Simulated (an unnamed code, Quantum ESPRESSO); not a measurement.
# honeycomb PbTe, 1 layer: biaxial strain by an ASE script, part 2 of 2

How do the band edges of honeycomb PbTe, 1 layer move against the vacuum when the sheet is stretched?

Quantum ESPRESSO 7.5; plane-wave DFT, PBE, GBRV ultrasoft pseudopotentials; geometry by the unnamed code with PAW datasets.

So far: The starting structure; Relaxation with the unnamed code.

### Step 3. The script

Under ESM bc1 levels count from the vacuum, or from the mean of the two vacuum levels where the sheet has a dipole, so band edges at unlike strains can be compared.

Level of this step: plane-wave DFT, PBE, GBRV ultrasoft pseudopotentials (Quantum ESPRESSO 7.5).

Contents of run.py:

```python
import json
import numpy as np
from ase import Atoms
from ase.calculators.espresso import Espresso, EspressoProfile

profile = EspressoProfile(command='mpirun -n 2 pw.x -nk 2', pseudo_dir='../pseudo')
pseudopotentials = {'Pb': 'pb_pbe_v1.uspp.F.UPF', 'Te': 'te_pbe_v1.uspp.F.UPF'}
system = {'ecutwfc': 40, 'ecutrho': 200, 'occupations': 'smearing', 'smearing': 'fd', 'degauss': 0.002}


def calculator(name, kpts, **extra):
    data = dict(control=dict(tprnfor=True, verbosity='high', disk_io='none'),
                system=system | extra,
                electrons=dict(conv_thr=1e-09, mixing_beta=0.4, mixing_mode='plain',
                               electron_maxstep=100))
    return Espresso(profile=profile, directory=name, pseudopotentials=pseudopotentials, kpts=kpts, input_data=data)


def centre(atoms):
    z = atoms.positions[:, 2]
    atoms.positions[:, 2] -= (z.max() + z.min()) / 2  # ESM wants the slab about z = 0
    return atoms

sheet = Atoms(
    ['Te', 'Pb'],
    scaled_positions=[
        [0.6666666667, 0.3333333333, 0.4496324987],
        [0.3333333333, 0.6666666667, 0.5503675013]],
    cell=[
        [4.340026846599, 0.000000000000, 0.000000000000],
        [-2.170013423299, 3.758573502261, 0.000000000000],
        [0.000000000000, 0.000000000000, 16.700000000000]],
    pbc=True)

rows = []
for strain in [-0.03, -0.015, 0.0, 0.015, 0.03]:
    atoms = sheet.copy()
    atoms.set_cell(sheet.cell.array * [[1 + strain], [1 + strain], [1]], scale_atoms=True)
    atoms = centre(atoms)
    atoms.calc = calculator(f's{strain:+.3f}', (12, 12, 1), assume_isolated='esm', esm_bc='bc1', nbnd=14)
    energy = atoms.get_potential_energy()
    levels = np.array([atoms.calc.get_eigenvalues(kpt=i) for i in range(len(atoms.calc.get_ibz_k_points()))])
    top, bottom = levels[:, 9].max(), levels[:, 10].min()
    direct = (levels[:, 10] - levels[:, 9]).min()
    rows.append([strain, energy, top, bottom, direct])
    print(f'strain {strain:+.3f}: E = {energy:.5f} eV, valence top {top:.3f}, conduction bottom {bottom:.3f}, '
          f'gap {bottom - top:.3f}, least direct gap {direct:.3f} eV')

x, energy, top, bottom, direct = np.array(rows).T
area = np.linalg.norm(np.cross(*sheet.cell[:2]))
stiffness = np.polyfit(x, energy, 2)[0] / area * 16.0218  # C11 + C12, heights clamped
print(f'valence and conduction edges move by {np.polyfit(x, top, 1)[0]:.2f} and {np.polyfit(x, bottom, 1)[0]:.2f} eV per unit biaxial strain')
print(f'C11 + C12 with clamped heights: {stiffness:.1f} N/m')
json.dump(dict(rows=rows, stiffness=stiffness), open('result.json', 'w'))
```

Run with:

```
OMP_NUM_THREADS=1 python run.py
```

Output:

```text
strain -0.030: E = -2594.38679 eV, valence top -4.918, conduction bottom -3.186, gap 1.732, least direct gap 1.732 eV
strain -0.015: E = -2594.40995 eV, valence top -4.971, conduction bottom -3.302, gap 1.669, least direct gap 1.669 eV
strain +0.000: E = -2594.41560 eV, valence top -5.016, conduction bottom -3.403, gap 1.612, least direct gap 1.612 eV
strain +0.015: E = -2594.40575 eV, valence top -5.052, conduction bottom -3.490, gap 1.561, least direct gap 1.561 eV
strain +0.030: E = -2594.38211 eV, valence top -5.060, conduction bottom -3.566, gap 1.495, least direct gap 1.516 eV
valence and conduction edges move by -2.43 and -6.31 eV per unit biaxial strain
C11 + C12 with clamped heights: 34.0 N/m
```

The input that ASE wrote for the first run, and its log:

```
&CONTROL
   verbosity        = 'high'
   tprnfor          = .true.
   disk_io          = 'none'
   pseudo_dir       = '../pseudo'
/
&SYSTEM
   nbnd             = 14
   ecutwfc          = 40
   ecutrho          = 200
   occupations      = 'smearing'
   degauss          = 0.002
   smearing         = 'fd'
   assume_isolated  = 'esm'
   esm_bc           = 'bc1'
   ntyp             = 2
   nat              = 2
   ibrav            = 0
/
&ELECTRONS
   electron_maxstep = 100
   conv_thr         = 1e-09
   mixing_mode      = 'plain'
   mixing_beta      = 0.4
/
&IONS
/
&CELL
/
&FCP
/
&RISM
/
ATOMIC_SPECIES
Te 127.6 te_pbe_v1.uspp.F.UPF
Pb 207.2 pb_pbe_v1.uspp.F.UPF

K_POINTS automatic
12 12 1  0 0 0

CELL_PARAMETERS angstrom
4.20982604120103 0.00000000000000 0.00000000000000
-2.10491302060003 3.64581629719317 0.00000000000000
0.00000000000000 0.00000000000000 16.70000000000000

ATOMIC_POSITIONS angstrom
Te 2.1049130208 1.2152720989 -0.8411372717  
Pb -0.0000000002 2.4305441983 0.8411372717
```

```text
Program PWSCF v.7.5 starts
[citation notice left out]

     Parallel version (MPI & OpenMP), running on       2 processor cores
     Number of MPI processes:                 2
     Threads/MPI process:                     1

     MPI processes distributed on     1 nodes
[... 1 line left out ...]

Warning: card &CELL ignored
Warning: card &FCP ignored
Warning: card &RISM ignored

     Current dimensions of program PWSCF are:
     Max number of different atomic species (ntypx) = 10
     Max number of k-points (npk) =  40000
     Max angular momentum in pseudopotentials (lmaxx) =  4
     Message from routine setup:
     using ibrav=0 with symmetry is DISCOURAGED, use correct ibrav instead

     K-points division:     npool     =       2
     Subspace diagonalization in iterative solution of the eigenvalue problem:
     a serial algorithm will be used

     G-vector sticks info
     --------------------
     sticks:   dense  smooth     PW     G-vecs:    dense   smooth      PW
     Sum         859     691    199                82553    59053    9435

     Using Slab Decomposition

     bravais-lattice index     =            0
     lattice parameter (alat)  =       7.9554  a.u.
     unit-cell volume          =    1729.7049 (a.u.)^3
     number of atoms/cell      =            2
     number of atomic types    =            2
     number of electrons       =        20.00
     number of Kohn-Sham states=           14
     kinetic-energy cutoff     =      40.0000  Ry
     charge density cutoff     =     200.0000  Ry
     scf convergence threshold =      1.0E-09
     mixing beta               =       0.4000
     number of iterations used =            8  plain     mixing
     Exchange-correlation= SLA  PW   PBE  PBE
                           (   1   4   3   4   0   0   0)

     Effective Screening Medium Method
     =================================
     Boundary Conditions: Vacuum-Slab-Vacuum
     total charge in unit cell        =   0.0000
     grid points for fit at edges     =        4

[... 10 lines left out ...]
     PseudoPot. # 1 for Te read from file:
     ../pseudo/te_pbe_v1.uspp.F.UPF
     Pseudo is Ultrasoft + core correction, Zval =  6.0
     Generated by new atomic code, or converted to UPF format
     Using radial grid of  891 points,  5 beta functions with:
                l(1) =   0
                l(2) =   0
                l(3) =   1
                l(4) =   1
                l(5) =   2
     Q(r) pseudized with  6 coefficients,  rinner =    1.800   1.800   1.800
                                                       1.800   1.800

     PseudoPot. # 2 for Pb read from file:
     ../pseudo/pb_pbe_v1.uspp.F.UPF
     Pseudo is Ultrasoft + core correction, Zval = 14.0
     Generated by new atomic code, or converted to UPF format
     Using radial grid of  899 points,  6 beta functions with:
                l(1) =   0
                l(2) =   0
                l(3) =   1
[... 646 lines left out ...]

[... 1 line left out ...]

     total energy              =    -190.68392848 Ry
     estimated scf accuracy    <          1.1E-09 Ry

     iteration # 36     ecut=    40.00 Ry     beta= 0.40
[... 1 line left out ...]

[... 1 line left out ...]
------------------
[... 1 line left out ...]

     negative rho (up, down):  1.979E-02 0.000E+00

[... 1 line left out ...]

     End of self-consistent calculation

          k = 0.0000 0.0000 0.0000 (  7287 PWs)   bands (ev):

   -21.1867 -21.1867 -21.1211 -21.1209 -21.1209 -16.3637 -11.5258  -5.3720
    -4.9181  -4.9181  -3.1863  -1.0834  -1.0833  -0.8542

     occupation numbers
     1.0000   1.0000   1.0000   1.0000   1.0000   1.0000   1.0000   1.0000
     1.0000   1.0000   0.0000   0.0000   0.0000   0.0000

[... 108 lines left out ...]

     the Fermi energy is    -3.7688 ev

!    total energy              =    -190.68392848 Ry
     estimated scf accuracy    <          7.0E-10 Ry
     smearing contrib. (-TS)   =      -0.00000000 Ry
     internal energy E=F+TS    =    -190.68392848 Ry

     The total energy is F=E-TS. E is the sum of the following terms:
     one-electron contribution =     141.81165584 Ry
     hartree contribution      =     -67.47944026 Ry
     xc contribution           =     -77.80009902 Ry
     ewald contribution        =    -187.21604504 Ry

     convergence has been achieved in  36 iterations

     negative rho (up, down):  1.979E-02 0.000E+00

     Forces acting on atoms (cartesian axes, Ry/au):

     atom    1 type  1   force =     0.00000000    0.00000000   -0.01639379
     atom    2 type  2   force =     0.00000000   -0.00000000    0.01628602
     The non-local contrib.  to forces
     atom    1 type  1   force =     0.00000000    0.00000000   -0.13185585
     atom    2 type  2   force =     0.00000000    0.00000000   -0.37280603
     The ionic contribution  to forces
     atom    1 type  1   force =    -0.00000000    0.00000000  -16.63072813
     atom    2 type  2   force =     0.00000000   -0.00000000   16.63072813
     The local contribution  to forces
     atom    1 type  1   force =    -0.00000000    0.00000000   16.77207436
     atom    2 type  2   force =     0.00000002   -0.00000002  -16.23416995
     The core correction contribution to forces
     atom    1 type  1   force =     0.00000000   -0.00000000   -0.02584929
     atom    2 type  2   force =     0.00000000   -0.00000000   -0.00727874
     The Hubbard contrib.    to forces
     atom    1 type  1   force =     0.00000000    0.00000000    0.00000000
     atom    2 type  2   force =     0.00000000    0.00000000    0.00000000
     The SCF correction term to forces
     atom    1 type  1   force =     0.00000000   -0.00000000   -0.00003487
     atom    2 type  2   force =    -0.00000000    0.00000000   -0.00018739

     Total force =     0.023108     Total SCF correction =     0.000191
     Message from routine punch:
     Nothing written, as per user request (disk_io='none')

[... 1 line left out ...]

[... 1 line left out ...]

[... 1 line left out ...]

[... 3 lines left out ...]

[... 1 line left out ...]

[... 2 lines left out ...]

[... 1 line left out ...]

[... 1 line left out ...]

=------------------------------------------------------------------------------=
   JOB DONE.
=------------------------------------------------------------------------------=
```

Numbers from this step:

| Property | Result |
| --- | --- |
| biaxial stiffness | 34.02 N/m |

Band edge from the vacuum level against biaxial strain:

```
biaxial strain (%)  valence top (eV)  conduction bottom (eV)
             -3.00             -4.92                   -3.19
             -1.50             -4.97                   -3.30
              0.00             -5.02                   -3.40
              1.50             -5.05                   -3.49
              3.00             -5.06                   -3.57
```

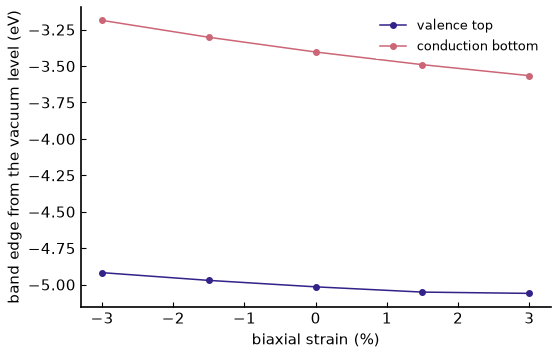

Band edge from the vacuum level against biaxial strain.

Gap against biaxial strain:

```
biaxial strain (%)  on the mesh (eV)  least direct (eV)
             -3.00              1.73               1.73
             -1.50              1.67               1.67
              0.00              1.61               1.61
              1.50              1.56               1.56
              3.00              1.49               1.52
```

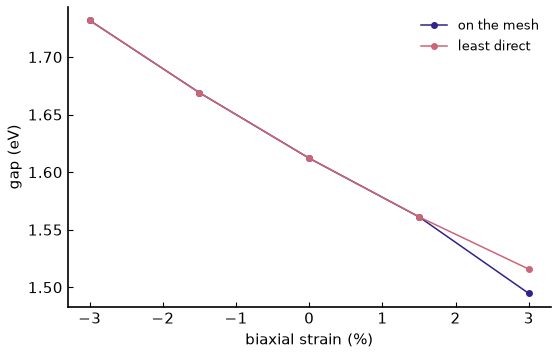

Gap, plotted against biaxial strain.

Table of energy over the lowest by biaxial strain:

```
biaxial strain (%)  energy over the lowest (meV)
             -3.00                          28.8
             -1.50                          5.66
              0.00                             0
              1.50                          9.85
              3.00                          33.5
```

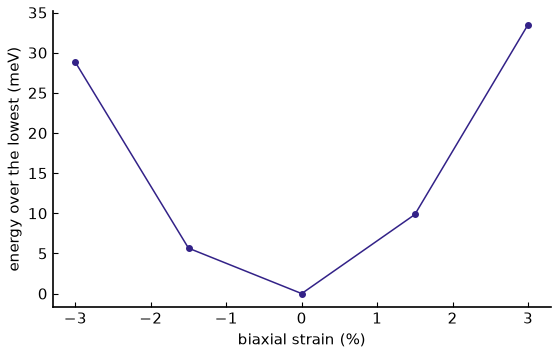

Energy over the lowest, plotted against biaxial strain.

### Step 4. The script: vdW-DF-cx, GBRV ultrasoft

Level of this step: plane-wave DFT, vdW-DF-cx, GBRV ultrasoft pseudopotentials made under PBE (Quantum ESPRESSO 7.5). input_dft overrides the functional of the files.

run.py, as its differences from the input of step 3:

```diff
@@ -7,3 +7,3 @@
 pseudopotentials = {'Pb': 'pb_pbe_v1.uspp.F.UPF', 'Te': 'te_pbe_v1.uspp.F.UPF'}
-system = {'ecutwfc': 40, 'ecutrho': 200, 'occupations': 'smearing', 'smearing': 'fd', 'degauss': 0.002}
+system = {'ecutwfc': 40, 'ecutrho': 200, 'input_dft': 'vdw-df-cx', 'occupations': 'smearing', 'smearing': 'fd', 'degauss': 0.002}
```

Run with:

```
OMP_NUM_THREADS=1 python run.py
```

Output:

```text
strain -0.030: E = -2588.00390 eV, valence top -5.032, conduction bottom -3.334, gap 1.697, least direct gap 1.697 eV
strain -0.015: E = -2588.00438 eV, valence top -5.083, conduction bottom -3.447, gap 1.636, least direct gap 1.636 eV
strain +0.000: E = -2587.98829 eV, valence top -5.126, conduction bottom -3.546, gap 1.580, least direct gap 1.580 eV
strain +0.015: E = -2587.95766 eV, valence top -5.161, conduction bottom -3.631, gap 1.530, least direct gap 1.530 eV
strain +0.030: E = -2587.91419 eV, valence top -5.178, conduction bottom -3.706, gap 1.472, least direct gap 1.484 eV
valence and conduction edges move by -2.47 and -6.18 eV per unit biaxial strain
C11 + C12 with clamped heights: 31.9 N/m
```

Numbers from this step:

- biaxial stiffness: 31.94 N/m

Table of band edge from the vacuum level by biaxial strain:

```
biaxial strain (%)  valence top (eV)  conduction bottom (eV)
             -3.00             -5.03                   -3.33
             -1.50             -5.08                   -3.45
              0.00             -5.13                   -3.55
              1.50             -5.16                   -3.63
              3.00             -5.18                   -3.71
```

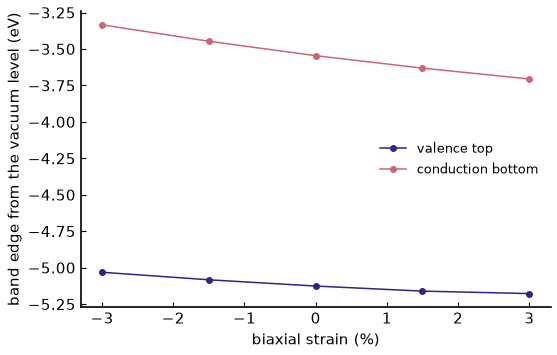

Band edge from the vacuum level, plotted against biaxial strain.

Gap against biaxial strain:

```
biaxial strain (%)  on the mesh (eV)  least direct (eV)
             -3.00              1.70               1.70
             -1.50              1.64               1.64
              0.00              1.58               1.58
              1.50              1.53               1.53
              3.00              1.47               1.48
```

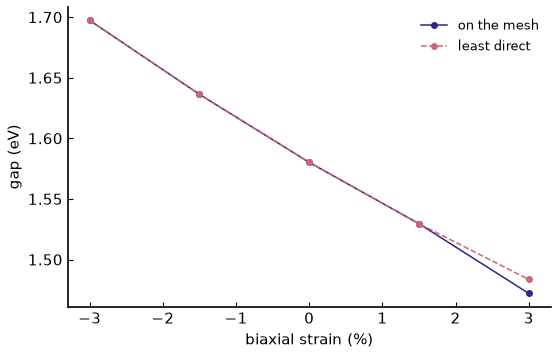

Gap against biaxial strain.

Energy over the lowest against biaxial strain:

```
biaxial strain (%)  energy over the lowest (meV)
             -3.00                         0.474
             -1.50                             0
              0.00                          16.1
              1.50                          46.7
              3.00                          90.2
```

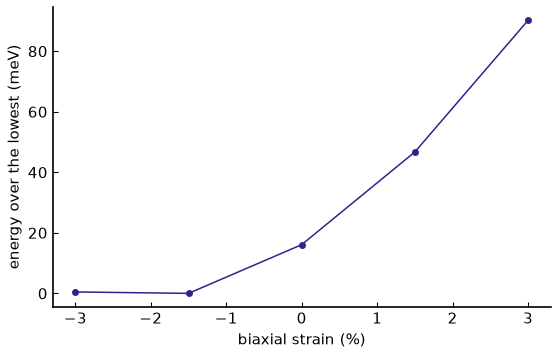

Energy over the lowest against biaxial strain.

### Step 5. By hand

Under equal strain ε in the plane, E = A (C11 + C12) ε². From the points at ±1.5 %: d²E/dε² = (5.66 + 9.85 − 2 × 0.00) meV / 0.015² = 69 eV, and 69/(2 × 16.312 Å²) × 16.02 = 34 N/m.

### Step 6. Outcome

| Item | Value |
| --- | --- |
| C11 + C12, heights clamped, PBE, GBRV ultrasoft | 34 N/m |
| gap on the mesh at zero strain, PBE, GBRV ultrasoft | 1.61 eV |
| valence top below the mean of the two vacuum levels at zero strain, PBE, GBRV ultrasoft | 5.02 eV |
| shift of the valence top per unit biaxial strain, PBE, GBRV ultrasoft | -2.4 eV |
| shift of the conduction bottom per unit biaxial strain, PBE, GBRV ultrasoft | -6.3 eV |
| C11 + C12, heights clamped, vdW-DF-cx, GBRV ultrasoft (made under PBE) | 32 N/m |
| gap on the mesh at zero strain, vdW-DF-cx, GBRV ultrasoft (made under PBE) | 1.58 eV |
| valence top below the mean of the two vacuum levels at zero strain, vdW-DF-cx, GBRV ultrasoft (made under PBE) | 5.13 eV |
| shift of the valence top per unit biaxial strain, vdW-DF-cx, GBRV ultrasoft (made under PBE) | -2.5 eV |
| shift of the conduction bottom per unit biaxial strain, vdW-DF-cx, GBRV ultrasoft (made under PBE) | -6.2 eV |

What this shows: The sheet's biaxial stiffness comes to 34 N/m and its gap at zero strain to 1.61 eV (PBE, GBRV ultrasoft). From −3 % to +3 % the gap on the mesh goes from 1.73 to 1.49 eV; it is direct at some strains and indirect at others. Heights are clamped under strain, which makes a sheet with several atomic planes too stiff. Zero strain is the PBE cell; under vdW-DF-cx the energy is lowest near -2.3 %, so its stiffness is taken away from its own minimum. Semilocal gaps are too small. The sheet carries a dipole, so the two faces have unlike vacuum levels and the zero lies between them. Spin-orbit coupling is left out; depending on the atoms that carry the levels of interest, it can split and shift them by tenths of an eV to an eV or more.

[Logs are printed without paths, hosts, clocks, repeated set-up lines and the standing remarks that a program may print on its own settings, such as how far it seeks lower states.]

[Hosts, paths, dates, database ids (printed as entryN), source tags and the programs' standing remarks are cut or masked in the printed files.]

[Maps of the electrostatic potential energy from the unnamed code leave out the sawtooth potential of an applied field or a dipole correction, so their vacuum need not be flat; planar profiles and work functions include it.]
